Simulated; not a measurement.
# Ga32As31: nudged elastic band (part 1 of 5)

The run: nudged elastic band of Ga32As31 (defect cell, 63 atoms in the cell). Method and program: DFT, PBEsol, PAW, plane waves.

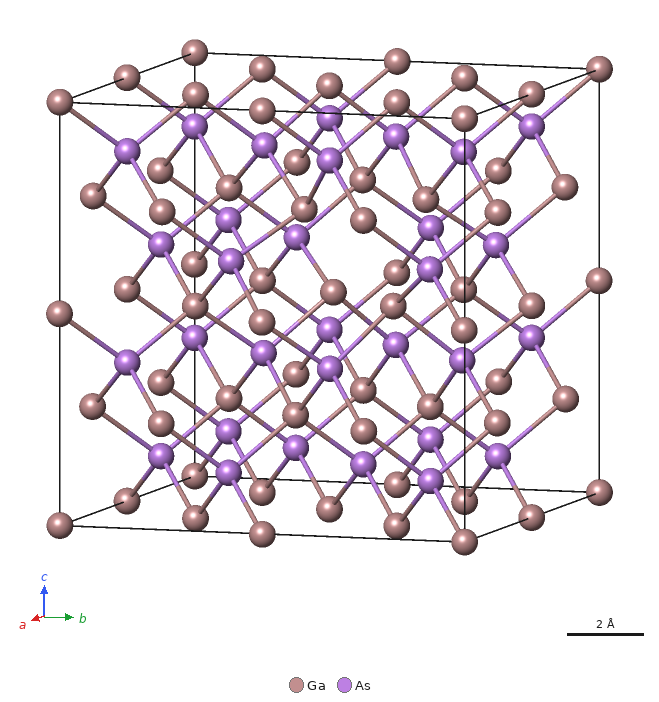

*The input geometry (ball-and-stick view of the cell of the calculation, seen slightly off an axis). An atom can appear more than once, as a periodic image.*

Near neighbours in the periodic cell (some may lie outside the picture): Ga has 4 As at 2.44 to 2.50 Å; Ga has 3 As at 2.46 to 2.51 Å; As has 4 Ga at 2.44 to 2.51 Å.

### Input
```yaml
crystal:
  lattice:
    - [11.320000, 0.000000, 0.000000]
    - [0.000000, 11.320000, 0.000000]
    - [0.000000, 0.000000, 11.320000]
  atoms:
    - { symbol: Ga, position: [0.000431, 0.000286, 0.000180] }
    - { symbol: Ga, position: [0.999094, 0.998765, 0.500044] }
    - { symbol: Ga, position: [0.999089, 0.500073, 0.998722] }
    - { symbol: Ga, position: [0.000246, 0.499552, 0.499544] }
    - { symbol: Ga, position: [0.500130, 0.999310, 0.999434] }
    - { symbol: Ga, position: [0.500579, 0.999807, 0.499768] }
    - { symbol: Ga, position: [0.500501, 0.499775, 0.999804] }
    - { symbol: Ga, position: [0.515459, 0.514549, 0.514690], spin: 0.25 }
    - { symbol: Ga, position: [0.250360, 0.250211, 0.000058] }
    - { symbol: Ga, position: [0.251808, 0.251366, 0.500733] }
    - { symbol: Ga, position: [0.251551, 0.750697, 0.998494] }
    - { symbol: Ga, position: [0.250799, 0.748243, 0.498785] }
    - { symbol: Ga, position: [0.750620, 0.252135, 0.997633] }
    - { symbol: Ga, position: [0.748903, 0.250856, 0.498960] }
    - { symbol: Ga, position: [0.750169, 0.749384, 0.999168] }
    - { symbol: Ga, position: [0.738593, 0.736833, 0.516596], spin: 0.25 }
    - { symbol: Ga, position: [0.250502, 0.000046, 0.250215] }
    - { symbol: Ga, position: [0.251614, 0.998553, 0.750807] }
    - { symbol: Ga, position: [0.252022, 0.500642, 0.251439] }
    - { symbol: Ga, position: [0.250947, 0.498619, 0.748198] }
    - { symbol: Ga, position: [0.750737, 0.997745, 0.252003] }
    - { symbol: Ga, position: [0.750247, 0.999145, 0.749253] }
    - { symbol: Ga, position: [0.748975, 0.498825, 0.250926] }
    - { symbol: Ga, position: [0.738428, 0.516954, 0.736566], spin: 0.25 }
    - { symbol: Ga, position: [0.000141, 0.250229, 0.250166] }
    - { symbol: Ga, position: [0.997879, 0.252010, 0.750534] }
    - { symbol: Ga, position: [0.997995, 0.750480, 0.251855] }
    - { symbol: Ga, position: [0.999055, 0.749816, 0.749855] }
    - { symbol: Ga, position: [0.500912, 0.251607, 0.251614] }
    - { symbol: Ga, position: [0.499224, 0.251278, 0.748764] }
    - { symbol: Ga, position: [0.499217, 0.748527, 0.251300] }
    - { symbol: Ga, position: [0.512183, 0.741860, 0.741877], spin: 0.25 }
    - { symbol: As, position: [0.125258, 0.125063, 0.125102] }
    - { symbol: As, position: [0.124824, 0.124990, 0.624434] }
    - { symbol: As, position: [0.124870, 0.624341, 0.125066] }
    - { symbol: As, position: [0.124958, 0.624873, 0.624969] }
    - { symbol: As, position: [0.624918, 0.125081, 0.125069] }
    - { symbol: As, position: [0.625101, 0.125214, 0.625012] }
    - { symbol: As, position: [0.625142, 0.624937, 0.125211] }
    - { symbol: As, position: [0.375492, 0.375073, 0.125119] }
    - { symbol: As, position: [0.378586, 0.378259, 0.623022] }
    - { symbol: As, position: [0.375666, 0.874381, 0.125081] }
    - { symbol: As, position: [0.378993, 0.870592, 0.623874] }
    - { symbol: As, position: [0.874619, 0.375297, 0.124680] }
    - { symbol: As, position: [0.870142, 0.379743, 0.624182] }
    - { symbol: As, position: [0.874585, 0.874385, 0.124698] }
    - { symbol: As, position: [0.872196, 0.871785, 0.624117] }
    - { symbol: As, position: [0.375450, 0.125099, 0.375150] }
    - { symbol: As, position: [0.375683, 0.125088, 0.874545] }
    - { symbol: As, position: [0.378603, 0.623072, 0.378439] }
    - { symbol: As, position: [0.378896, 0.623800, 0.870570] }
    - { symbol: As, position: [0.874651, 0.124819, 0.375363] }
    - { symbol: As, position: [0.874468, 0.124814, 0.874344] }
    - { symbol: As, position: [0.870302, 0.624183, 0.379563] }
    - { symbol: As, position: [0.872105, 0.624257, 0.871792] }
    - { symbol: As, position: [0.125725, 0.374861, 0.374915] }
    - { symbol: As, position: [0.125086, 0.375290, 0.874395] }
    - { symbol: As, position: [0.125088, 0.874377, 0.375256] }
    - { symbol: As, position: [0.124905, 0.874409, 0.874431] }
    - { symbol: As, position: [0.623627, 0.378138, 0.378193] }
    - { symbol: As, position: [0.624989, 0.380485, 0.868986] }
    - { symbol: As, position: [0.624999, 0.869144, 0.380312] }
    - { symbol: As, position: [0.625295, 0.872951, 0.872928] }
  symmetry: { detect: false }
kpoints:
  mp_grid: { grid: [1, 1, 1], shift: [0.25, 0.25, 0.25] }
hamiltonian:
  xc: pbesol
magnetization:
  spin_polarized: true
scf:
  occupations: { method: fermi_dirac, width: 0.01 }
neb:
  images: 5
  f_tol: 0.06
  max_iterations: 90
  relax_end_points: true
  final_atoms:
    - { symbol: Ga, position: [0.000431, 0.000286, 0.000180] }
    - { symbol: Ga, position: [0.999094, 0.998765, 0.500044] }
    - { symbol: Ga, position: [0.999089, 0.500073, 0.998722] }
    - { symbol: Ga, position: [0.000246, 0.499552, 0.499544] }
    - { symbol: Ga, position: [0.500130, 0.999310, 0.999434] }
    - { symbol: Ga, position: [0.500579, 0.999807, 0.499768] }
    - { symbol: Ga, position: [0.500501, 0.499775, 0.999804] }
    - { symbol: Ga, position: [0.515459, 0.514549, 0.514690], spin: 0.25 }
    - { symbol: Ga, position: [0.250360, 0.250211, 0.000058] }
    - { symbol: Ga, position: [0.251808, 0.251366, 0.500733] }
    - { symbol: Ga, position: [0.251551, 0.750697, 0.998494] }
    - { symbol: Ga, position: [0.250799, 0.748243, 0.498785] }
    - { symbol: Ga, position: [0.750620, 0.252135, 0.997633] }
    - { symbol: Ga, position: [0.748903, 0.250856, 0.498960] }
    - { symbol: Ga, position: [0.750169, 0.749384, 0.999168] }
    - { symbol: Ga, position: [0.738593, 0.736833, 0.516596], spin: 0.25 }
    - { symbol: Ga, position: [0.250502, 0.000046, 0.250215] }
    - { symbol: Ga, position: [0.251614, 0.998553, 0.750807] }
    - { symbol: Ga, position: [0.252022, 0.500642, 0.251439] }
    - { symbol: Ga, position: [0.250947, 0.498619, 0.748198] }
    - { symbol: Ga, position: [0.750737, 0.997745, 0.252003] }
    - { symbol: Ga, position: [0.750247, 0.999145, 0.749253] }
    - { symbol: Ga, position: [0.748975, 0.498825, 0.250926] }
    - { symbol: Ga, position: [0.738428, 0.516954, 0.736566], spin: 0.25 }
    - { symbol: Ga, position: [0.000141, 0.250229, 0.250166] }
    - { symbol: Ga, position: [0.997879, 0.252010, 0.750534] }
    - { symbol: Ga, position: [0.997995, 0.750480, 0.251855] }
    - { symbol: Ga, position: [0.999055, 0.749816, 0.749855] }
    - { symbol: Ga, position: [0.500912, 0.251607, 0.251614] }
    - { symbol: Ga, position: [0.499224, 0.251278, 0.748764] }
    - { symbol: Ga, position: [0.499217, 0.748527, 0.251300] }
    - { symbol: Ga, position: [0.512183, 0.741860, 0.741877], spin: 0.25 }
    - { symbol: As, position: [0.125258, 0.125063, 0.125102] }
    - { symbol: As, position: [0.124824, 0.124990, 0.624434] }
    - { symbol: As, position: [0.124870, 0.624341, 0.125066] }
    - { symbol: As, position: [0.124958, 0.624873, 0.624969] }
    - { symbol: As, position: [0.624918, 0.125081, 0.125069] }
    - { symbol: As, position: [0.625101, 0.125214, 0.625012] }
    - { symbol: As, position: [0.625142, 0.624937, 0.125211] }
    - { symbol: As, position: [0.375492, 0.375073, 0.125119] }
    - { symbol: As, position: [0.378586, 0.378259, 0.623022] }
    - { symbol: As, position: [0.375666, 0.874381, 0.125081] }
    - { symbol: As, position: [0.378993, 0.870592, 0.623874] }
    - { symbol: As, position: [0.874619, 0.375297, 0.124680] }
    - { symbol: As, position: [0.870142, 0.379743, 0.624182] }
    - { symbol: As, position: [0.874585, 0.874385, 0.124698] }
    - { symbol: As, position: [0.872196, 0.871785, 0.624117] }
    - { symbol: As, position: [0.375450, 0.125099, 0.375150] }
    - { symbol: As, position: [0.375683, 0.125088, 0.874545] }
    - { symbol: As, position: [0.378603, 0.623072, 0.378439] }
    - { symbol: As, position: [0.378896, 0.623800, 0.870570] }
    - { symbol: As, position: [0.874651, 0.124819, 0.375363] }
    - { symbol: As, position: [0.874468, 0.124814, 0.874344] }
    - { symbol: As, position: [0.870302, 0.624183, 0.379563] }
    - { symbol: As, position: [0.872105, 0.624257, 0.871792] }
    - { symbol: As, position: [0.125725, 0.374861, 0.374915] }
    - { symbol: As, position: [0.125086, 0.375290, 0.874395] }
    - { symbol: As, position: [0.125088, 0.874377, 0.375256] }
    - { symbol: As, position: [0.124905, 0.874409, 0.874431] }
    - { symbol: As, position: [0.623627, 0.378138, 0.378193] }
    - { symbol: As, position: [0.625000, 0.625000, 0.625000] }
    - { symbol: As, position: [0.624999, 0.869144, 0.380312] }
    - { symbol: As, position: [0.625295, 0.872951, 0.872928] }
```

Run on 1 × NVIDIA H100 80GB HBM3, 4 threads of AMD EPYC, 65 GiB of memory available, shared host.

Launched with:
```bash
dft run in.yaml --threads 4 --pin off --max-ram 61750MiB --runs-dir r --events-out ev --progress --plain --backend cuda --devices 0, --max-vram 37GiB
```

### Output
```
Pseudopotentials: kind: paw
Functional definition: PBEsol
  exchange = pbesol_x
  correlation = pbesol_c
parallel-image band execution: 3 concurrent image workers
NEB image 0
Crystal: 63 atoms, lattice volume = 1450.572 Å³
Basis set: ecut = 420 eV, 28353 PW (Γ), exchange–correlation on 160×160×160 points (8 copies of the dense FFT grid, shifted against one another)
Bands: 530, of which v1, the nominal top of the filled ones, is band 441 counted from 1 (440 counted from 0)
Symmetry: 1 space group operations
k-points: 1
Non-local potential: Ga, projectors of the file, l = 0: 2, l = 1: 2, l = 2: 3, l = 3: 1
Non-local potential: As, projectors of the file, l = 0: 2, l = 1: 2, l = 2: 3, l = 3: 1
PAW form: soft (Blöchl's): semilocal exchange-correlation on the pseudo side does not see the compensation charge
PAW frozen core: Ga, regenerated for the run's functional, and the local potential with it (the file was generated under x = pbe(κ = 0.804, μ = 0.2195149727645171), c = pbe(β = 0.06672455060314922))
PAW frozen core: As, regenerated for the run's functional, and the local potential with it (the file was generated under x = pbe(κ = 0.804, μ = 0.2195149727645171), c = pbe(β = 0.06672455060314922))
PAW one-centre angular grid: Ga, 590 points (default); XC on 64 Gauss nodes
PAW one-centre angular grid: As, 590 points (default); XC on 64 Gauss nodes
Initial density: superposition of atomic densities (chi_scale 0.1, normalization cell)
Starting moments: Σ|m| = 1 μB on 4 of 63 sites
Initial wavefunctions: pseudopotential atomic-orbital guess
Functional: x = pbesol(κ = 0.804, μ = 0.12345679012345678), c = pbesol(β = 0.046)
iter 1 solved again at ethr=2.27e-3 eV; its pass at ethr=3.10e-3 eV (dr2=2.00e1 eV) is discarded
SCF iter   1: F=—  HF=-269008.225075 eV  |F-HF|=—  |Δ(HF+E_count)|=         —  Δρ=1.87e-2 (↑1.85e-2 ↓1.87e-2)  dr2=2.01e1  dr2_m=5.26e-1  M=0.677 μB ∫|m|=0.725 μB  β_m=0.30  ethr=2.27e-3  ⟨swp⟩=1.0  Hψ=4724  notcnv=0
preconditioner: auto → Resta (q_TF=auto, 2.511 Å⁻¹)  ε∞=3.8  [insulator: Δε(μ)=0.033 eV  Ē_g=13.927 eV  σ=0.010 eV  W_gap=0.68  n_scr=388 (ndim 8)  ℏωp=23.3 eV  f_vac=0.001  D(μ)=27.12/eV (n_scr^D=146)  ε∞_Penn≈3.8]
spin=Collinear: Resta preconditioning applied to the charge; magnetization (m = ρ↑ − ρ↓) channel mixes plain (no charge-response kernel on spin).
SCF iter   2: F=—  HF=-269005.225860 eV  |F-HF|=—  |Δ(HF+E_count)|=    3.00e0  Δρ=1.39e-2 (↑1.35e-2 ↓1.39e-2)  dr2=9.51e0  dr2_m=2.75e-1  M=0.923 μB ∫|m|=0.984 μB  β_m=0.30  ethr=2.27e-3  ⟨swp⟩=2.0  Hψ=1238  notcnv=0
SCF iter   3: F=—  HF=-269003.226467 eV  |F-HF|=—  |Δ(HF+E_count)|=    2.00e0  Δρ=5.14e-3 (↑4.66e-3 ↓5.14e-3)  dr2=8.09e-1  dr2_m=1.41e-1  M=0.991 μB ∫|m|=1.063 μB  β_m=0.30  ethr=1.08e-3  ⟨swp⟩=3.0  Hψ=1384  notcnv=0  defer=164
SCF iter   4: F=—  HF=-269003.144244 eV  |F-HF|=—  |Δ(HF+E_count)|=   8.22e-2  Δρ=2.83e-3 (↑2.83e-3 ↓2.51e-3)  dr2=1.09e-1  dr2_m=7.20e-2  M=0.999 μB ∫|m|=1.085 μB  β_m=0.30  ethr=9.18e-5  ⟨swp⟩=2.0  Hψ=1482  notcnv=0  defer=164
SCF iter   5: F=—  HF=-269003.152366 eV  |F-HF|=—  |Δ(HF+E_count)|=   8.12e-3  Δρ=1.84e-3 (↑1.84e-3 ↓1.78e-3)  dr2=3.62e-2  dr2_m=3.69e-2  M=1.000 μB ∫|m|=1.098 μB  β_m=0.30  ethr=1.24e-5  ⟨swp⟩=2.0  Hψ=1479  notcnv=0  defer=164
SCF iter   6: F=—  HF=-269003.167760 eV  |F-HF|=—  |Δ(HF+E_count)|=   1.54e-2  Δρ=1.29e-3 (↑1.19e-3 ↓1.29e-3)  dr2=6.59e-3  dr2_m=1.90e-2  M=1.000 μB ∫|m|=1.108 μB  β_m=0.30  ethr=4.11e-6  ⟨swp⟩=2.0  Hψ=1482  notcnv=0  defer=164
SCF iter   7: F=—  HF=-269003.168598 eV  |F-HF|=—  |Δ(HF+E_count)|=   8.38e-4  Δρ=8.90e-4 (↑8.90e-4 ↓8.42e-4)  dr2=9.16e-4  dr2_m=9.74e-3  M=1.000 μB ∫|m|=1.117 μB  β_m=0.30  ethr=7.48e-7  ⟨swp⟩=2.0  Hψ=1590  notcnv=0  defer=164
Mixer restart at iter 7: flushing history
spin-set hold released at iteration 7 (site moments contracting): the magnetisation degrees of freedom join the quasi-Newton model from the next iteration; the mixer history was flushed
SCF iter   8: F=—  HF=-269003.171478 eV  |F-HF|=—  |Δ(HF+E_count)|=   2.88e-3  Δρ=6.34e-4 (↑6.34e-4 ↓6.13e-4)  dr2=4.81e-4  dr2_m=5.03e-3  M=1.000 μB ∫|m|=1.123 μB  β_m=0.65  ethr=1.04e-7  ⟨swp⟩=2.0  Hψ=1366  notcnv=0  defer=164
SCF iter   9: F=—  HF=-269003.173458 eV  |F-HF|=—  |Δ(HF+E_count)|=   1.98e-3  Δρ=4.97e-5 (↑4.84e-5 ↓4.97e-5)  dr2=6.42e-5  dr2_m=1.71e-5  M=1.000 μB ∫|m|=1.143 μB  β_m=0.61  ethr=5.46e-8  ⟨swp⟩=3.0  Hψ=1728  notcnv=0  defer=164
SCF iter  10: F=—  HF=-269003.175872 eV  |F-HF|=—  |Δ(HF+E_count)|=   2.41e-3  Δρ=2.56e-5 (↑2.26e-5 ↓2.56e-5)  dr2=1.66e-5  dr2_m=5.39e-6  M=1.000 μB ∫|m|=1.144 μB  β_m=0.80  ethr=7.29e-9  ⟨swp⟩=2.0  Hψ=1941  notcnv=0  defer=164
SCF iter  11: F=—  HF=-269003.175905 eV  |F-HF|=—  |Δ(HF+E_count)|=   3.32e-5  Δρ=8.58e-6 (↑7.34e-6 ↓8.58e-6)  dr2=3.96e-6  dr2_m=2.01e-7  M=1.000 μB ∫|m|=1.145 μB  β_m=0.72  ethr=1.88e-9  ⟨swp⟩=2.5  Hψ=1617  notcnv=0  defer=164
SCF iter  12: F=—  HF=-269003.175906 eV  |F-HF|=—  |Δ(HF+E_count)|=   8.32e-7  Δρ=2.76e-6 (↑2.76e-6 ↓2.67e-6)  dr2=6.04e-7  dr2_m=4.02e-9  M=1.000 μB ∫|m|=1.145 μB  β_m=0.71  ethr=4.49e-10  ⟨swp⟩=2.0  Hψ=1777  notcnv=0  defer=164
iter 13 did not close the SCF: its close was put off for a magnetic moment that had not settled (scf_convergence_deferred on its scf_iter line)
SCF iter  13: F=-269003.175906 eV  HF=-269003.175906 eV  |F-HF|=4.76e-8  |Δ(HF+E_count)|=   2.08e-7  Δρ=1.03e-6 (↑9.70e-7 ↓1.03e-6)  dr2=7.23e-8  dr2_m=2.91e-9  M=1.000 μB ∫|m|=1.145 μB  β_m=0.85  ethr=1.14e-11  ⟨swp⟩=2.0  Hψ=3338  notcnv=0
SCF iter  14: F=-269003.175906 eV  HF=-269003.175906 eV  |F-HF|=2.28e-8  |Δ(HF+E_count)|=   1.74e-7  Δρ=3.83e-7 (↑3.51e-7 ↓3.83e-7)  dr2=1.72e-8  dr2_m=5.13e-10  M=1.000 μB ∫|m|=1.145 μB  ethr=8.21e-12  ⟨swp⟩=2.0  Hψ=2847  notcnv=0
SCF 1 converged in 14 iterations: F = -269003.175906 eV  dr2 = 1.72e-8
  greatest PAW one-centre occupation: 0.999 electrons in one spin orbital (limit 2), on the As atom at site 40 (counted from 0), in its partial waves of l = 2
NSCF: frozen V_eff on 1 k-points
NEB image 6
iter 1 solved again at ethr=2.31e-3 eV; its pass at ethr=3.10e-3 eV (dr2=2.04e1 eV) is discarded
SCF iter   1: F=—  HF=-269006.258943 eV  |F-HF|=—  |Δ(HF+E_count)|=         —  Δρ=1.88e-2 (↑1.88e-2 ↓1.86e-2)  dr2=2.03e1  dr2_m=4.99e-1  M=0.057 μB ∫|m|=0.129 μB  β_m=0.30  ethr=2.31e-3  ⟨swp⟩=1.0  Hψ=5362  notcnv=0
preconditioner: auto → Kerker (q_TF=auto, 2.511 Å⁻¹)  [metal: Δε(μ)=0.002 eV  Ē_g=13.965 eV  σ=0.010 eV  W_gap=0.06  n_scr=388 (ndim 8)  ℏωp=23.3 eV  f_vac=0.008  D(μ)=49.83/eV (n_scr^D=388)]
spin=Collinear: Kerker preconditioning applied to the charge; magnetization (m = ρ↑ − ρ↓) channel mixes plain (no charge-response kernel on spin).
Mixer restart at iter 6: flushing history
spin-set hold released at iteration 6 (site moments contracting): the magnetisation degrees of freedom join the quasi-Newton model from the next iteration; the mixer history was flushed
preconditioner: auto → Resta (q_TF=auto, 2.511 Å⁻¹)  ε∞=3.6  [insulator: Δε(μ)=0.184 eV  Ē_g=14.407 eV  σ=0.010 eV  W_gap=1.00  n_scr=388 (ndim 8)  ℏωp=23.3 eV  f_vac=0.065  D(μ)=0.02/eV (n_scr^D=0)  ε∞_Penn≈3.6]
spin=Collinear: Resta preconditioning applied to the charge; magnetization (m = ρ↑ − ρ↓) channel mixes plain (no charge-response kernel on spin).
NSCF: frozen V_eff on 1 k-points
NEB end point (image 0): max|allowed force component| = 1.207e-2 eV/Å (the criterion of neb.relax_end_points is 1.200e-2)
NEB end point (image 6): max|allowed force component| = 2.616e0 eV/Å (the criterion of neb.relax_end_points is 1.200e-2)
NEB image 0, for its relaxation
Initial density: handed on by an earlier stage of this run
Starting moments: Σ|m| = 1 μB on 4 of 63 sites; this step starts from the density that it was given
Initial wavefunctions: those handed on with the density
preconditioner: auto → Resta (q_TF=auto, 2.511 Å⁻¹)  ε∞=3.6  [insulator: Δε(μ)=0.277 eV  Ē_g=14.355 eV  σ=0.010 eV  W_gap=1.00  n_scr=388 (ndim 8)  ℏωp=23.3 eV  f_vac=0.067  D(μ)=0.00/eV (n_scr^D=0)  ε∞_Penn≈3.6]
spin=Collinear: Resta preconditioning applied to the charge; magnetization (m = ρ↑ − ρ↓) channel mixes plain (no charge-response kernel on spin).
NEB image 0, for its relaxation
preconditioner: auto → Resta (q_TF=auto, 2.511 Å⁻¹)  ε∞=3.6  [insulator: Δε(μ)=0.277 eV  Ē_g=14.356 eV  σ=0.010 eV  W_gap=1.00  n_scr=388 (ndim 8)  ℏωp=23.3 eV  f_vac=0.067  D(μ)=0.00/eV (n_scr^D=0)  ε∞_Penn≈3.6]
spin=Collinear: Resta preconditioning applied to the charge; magnetization (m = ρ↑ − ρ↓) channel mixes plain (no charge-response kernel on spin).
NEB image 0, for its relaxation
spin=Collinear: Resta preconditioning applied to the charge; magnetization (m = ρ↑ − ρ↓) channel mixes plain (no charge-response kernel on spin).
```

Time and hardware: the PBEsol path search behind this (63 atoms in its input) took 16 min of wall time on one NVIDIA H100 GPU, with 4 threads of AMD EPYC 7R13. The machine was shared, and the program was a development build.
